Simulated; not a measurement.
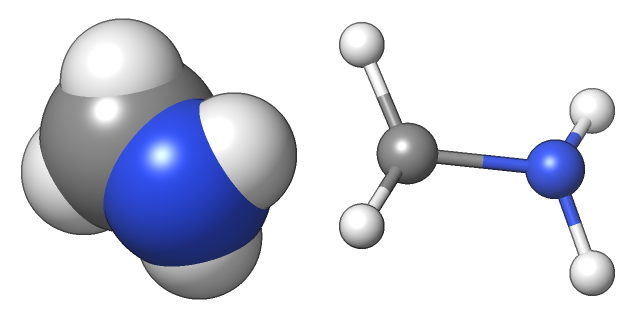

Both panels show the same species. Colours: carbon grey, nitrogen blue, hydrogen white.

Charge 0, doublet. The geometry was computed by an optimisation with PBE0-D4/def2-TZVP.

What does the picture show?

Formula CH₄N. It is an open-shell species.

More results for the same structure follow; atom numbers are the same in all pictures, views and colours differ.

## Geometry

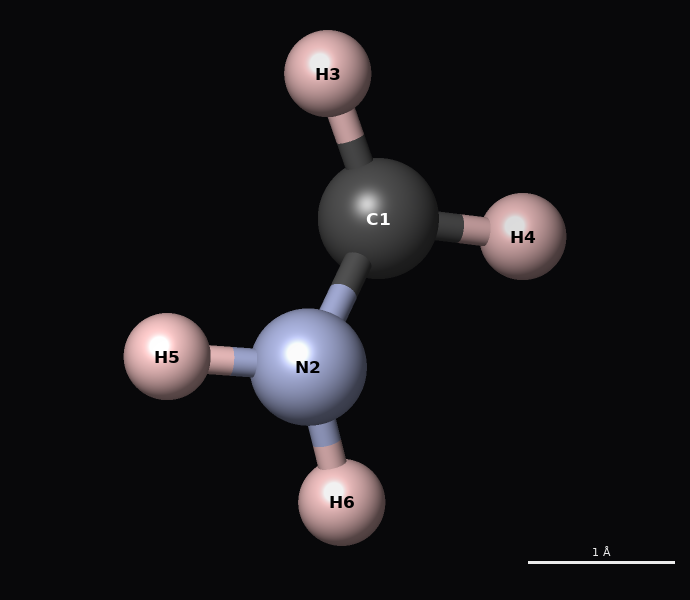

Numbered structure.

List the bonds and their lengths.

```json
{"bond": "C1–N2", "length (Å)": "1.386"}
{"bond": "C1–H3", "length (Å)": "1.082"}
{"bond": "C1–H4", "length (Å)": "1.082"}
{"bond": "N2–H5", "length (Å)": "1.008"}
{"bond": "N2–H6", "length (Å)": "1.008"}
```

## Dipole moment

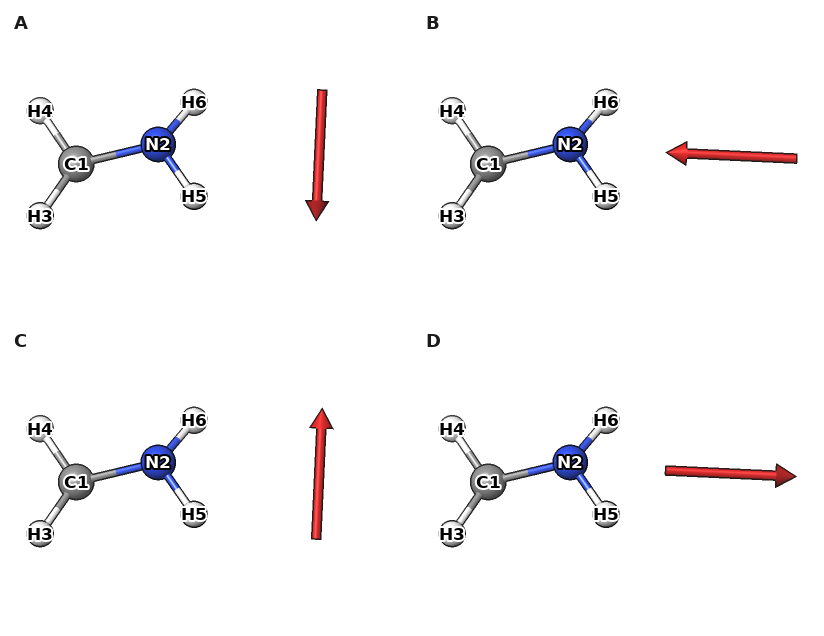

The same molecule four times, each with an arrow. Level of theory: UKS PBE0-D4/def2-TZVP.

**Which arrow points along the dipole moment, from the negative to the positive end?**

D. The dipole moment is 1.20 D; it points from the side of H3, H4 to the side of H5, H6 (the outermost atoms at the two ends).

## Thermal motion

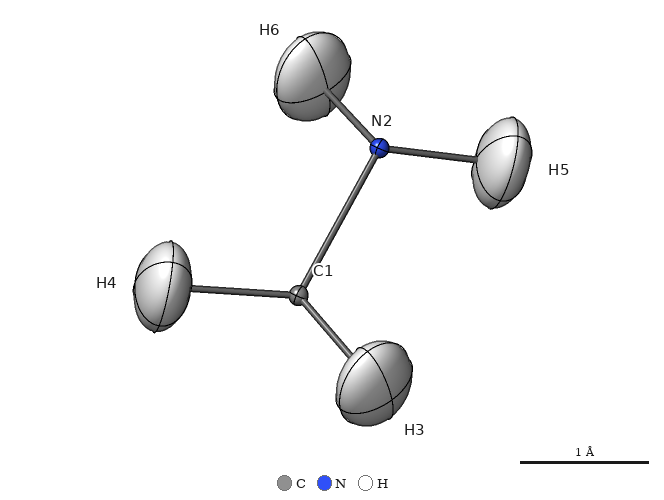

Displacement ellipsoids at the 50 % level, enlarged 2 times, from the internal vibrations of the free molecule (harmonic, no overall translation or rotation; no half-axis is drawn under 0.075 Å). Vibrations computed with UKS PBE0-D4/def2-TZVP. Temperature: 0 K (zero-point motion alone).

**Which atom has the largest mean-square displacement?**

H3, H4, with U_eq = 0.0121 Å².

**Does H6 move more along its bond or across it?**

Across it: the root-mean-square amplitude is 0.067 Å along the bond and up to 0.138 Å across, since bending and torsion are softer than stretching.

List U_eq and the three principal root-mean-square amplitudes for each kind of atom.

```tsv
atom	U_eq (Å²)	rms amplitudes (Å)
C1	0.00047	0.016, 0.023, 0.025
N2	0.00034	0.014, 0.017, 0.023
H3, H4	0.0121	0.071, 0.111, 0.138
H5, H6	0.0119	0.067, 0.110, 0.138
```

## Charges

The questions are on Mulliken charges. Level of theory: UKS PBE0-D4/def2-TZVP.

**Which atom carries the highest charge (most positive or least negative)?**

H5, H6 (0.24 e).

**And the lowest?**

N2 (−0.44 e).

List the Mulliken charges.

```tsv
atom	value (e)
C1	−0.29
N2	−0.44
H3	0.13
H4	0.13
H5	0.24
H6	0.24
```

Mulliken values depend strongly on the basis set and can even reverse the polarity of a bond.

Wall time of the runs with 6 atoms in the input: PBE0-D4/def2-TZVP relaxation, 3.4 s; PBE0-D4/def2-TZVP vibrational analysis, 8 s. They ran on 4 threads of Arm Neoverse V1. Launch command: `dft run in.yaml --threads 4 --pin off --events-out ev --progress --plain --max-ram 9574MiB`. This isn't a like-for-like benchmark. The hosts were shared, and the program was a development build.
